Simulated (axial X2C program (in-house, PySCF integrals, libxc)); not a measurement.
## Relativistic diatomic calculation for YP⁺

YP⁺, single determinant with Ω = 3/2. Computed at this level: PBE0, two-component X2C with atomic mean-field Coulomb and Gaunt terms, Y dyall-cv3z, P dyall-v3z (cores contracted) (axial X2C program (in-house, PySCF integrals, libxc)).

The input:
```
{"zs": [39, 15], "q": 1, "bas": ["dyall-cv3z", "dyall-v3z"], "levels": ["PBE0", "HF", "r2SCAN0"], "cc": true, "r0": 2.32, "thr": -2.0, "nmax": 90, "npts": 10, "nst": 2, "ntry": 6}
```

The line is the task of a batch: nuclear charges, charge, bases, the levels to run, a first guess of the distance and further settings. This report covers PBE0 with spin-orbit coupling. The log is that of the reference distance 2.385 Å, started from orbitals converged before.

Hardware: 1 thread of Intel Xeon (Sapphire Rapids), 16 GiB of memory available, shared host.

The run was one of a batch that the task file lists, launched with:
```bash
python <driver script> task.json out
```

Output:
```
two-component X2C + atomic mean field  PBE0
basis functions 207  fitting functions 1028  grid points 5082
iter        total energy     max residual
   1      -3725.159612662     5.08e-05
   2      -3725.159612682     3.68e-05
   3      -3725.159612700     3.75e-05
   4      -3725.159612714     3.74e-05
   5      -3725.159612715     1.57e-06
converged
one-electron -5394.70438087  Coulomb 1674.40794863  exact exchange -32.73832540  xc functional -100.41503125  nuclear repulsion 129.79818381  atomic mean-field constant -1.50800764
```

The points of the curve:

| R (Å) | E (hartree) | dipole (D; origin at the first atom, positive when the second is positive) | highest filled (eV) | lowest empty (eV) |
| --- | --- | --- | --- | --- |
| 2.242 | −3725.152689 | −3.67 | −10.63 | −8.62 |
| 2.313 | −3725.158117 | −3.79 | −10.50 | −8.48 |
| 2.385 | −3725.159613 | −3.86 | −10.34 | −8.34 |
| 2.469 | −3725.157557 | −3.90 | −10.16 | −8.21 |
| 2.552 | −3725.152600 | −3.85 | −10.00 | −8.09 |

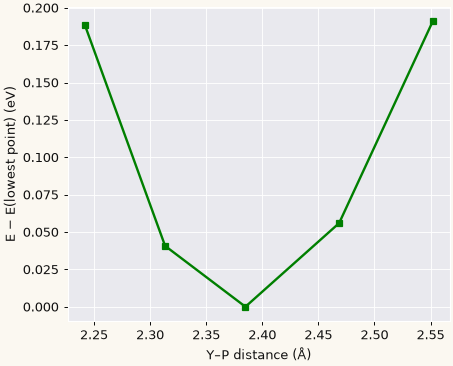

Fig. 1: Energy at 5 bond lengths, for one set of occupations held fixed; the line joins the points. A polynomial of degree 3 through 5 points gives rₑ = 2.381 Å, ωₑ = 437.6 cm⁻¹ and Bₑ = 0.1295 cm⁻¹. The minimum lies 2.66 eV below Y⁺ + P, each computed as one determinant at the same level.

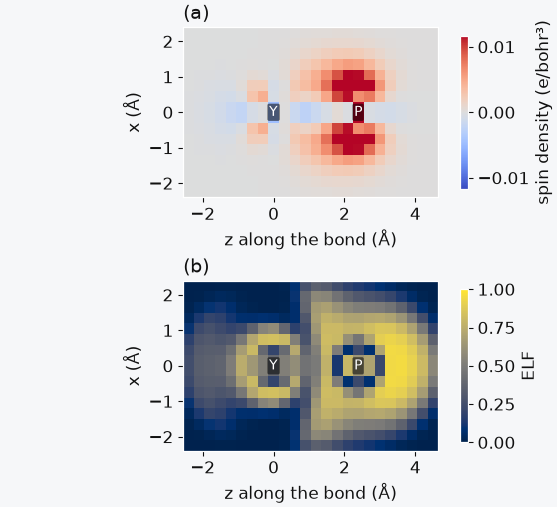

Fig. 2: (a) spin density; (b) electron localisation function, in a plane that holds the axis, at 2.38 Å, on points 0.3 Å apart (one half computed, the other mirrored); the structure near the nuclei is finer than these points.

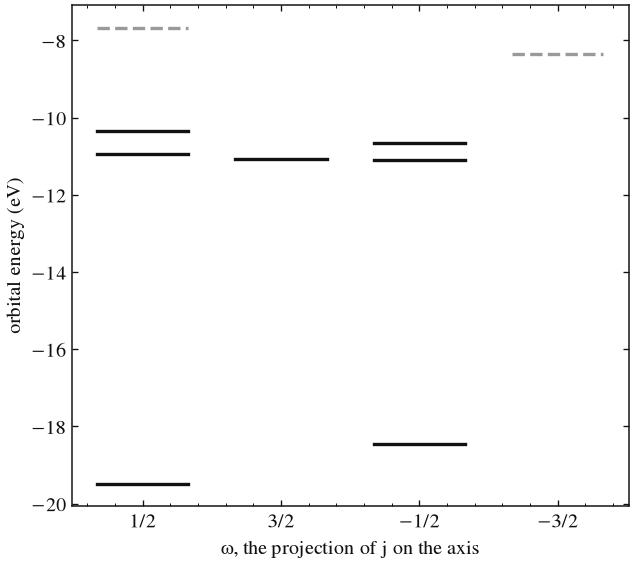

Fig. 3: Orbital energies near the frontier at 2.38 Å, filled (solid) and empty (dashed). The highest filled spinor (1/2; 47 % P p, 43 % Y d) lies at −10.34 eV, the lowest empty one (−3/2; 46 % Y d, 45 % P p) at −8.34 eV.

Results in brief:

- outcome: converged
- bond length rₑ: 2.381 Å
- ωₑ: 437.6 cm⁻¹
- energy at the minimum: −3725.15961 hartree
- depth below the fragments: 2.66 eV
- wall time: 11 s
- peak memory: 0.96 GiB

Remarks:

Caveats: 5 of the 10 points asked for were kept.
